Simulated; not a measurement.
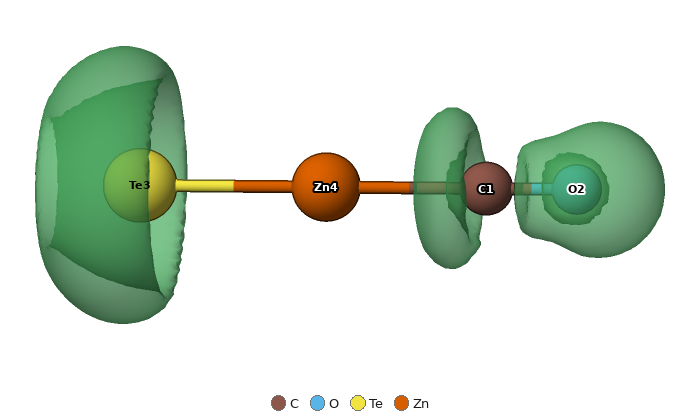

COTeZn. Isosurface of the electron localisation function at 0.75 (green), seen from one side. Only the valence region is drawn (cores and ρ < 0.01 e/Å³ removed).

Geometry: B3LYP-D3(BJ)/def2-SVP; core potentials replace the inner electrons of Te.

Computed with an electronic-structure code, isolated molecule in a Gaussian basis; Kohn-Sham density functional theory, functional PBE0.

> Where are the electrons localised?

The ELF exceeds this value in one lobe of the valence shell of C pointing towards Zn (polar bonds), one region on O in which the atom's valence shell and bonds are merged and one ring or bowl of non-bonding electrons around Te. Profiles from the grid: C–O (1.14 Å): the ELF peaks at about 0.85 between the atoms; a multiple bond. C–Zn (2.01 Å): the ELF peaks at about 0.95 in the valence shell of C, 0.6 Å from its nucleus, and is about 0.25 at the midpoint.

Cost: the run behind this (4 atoms in its input) needed 7.2 s of wall time on 2 threads of Arm Neoverse V1. The host was shared, so the time is rough. The program was a development build.
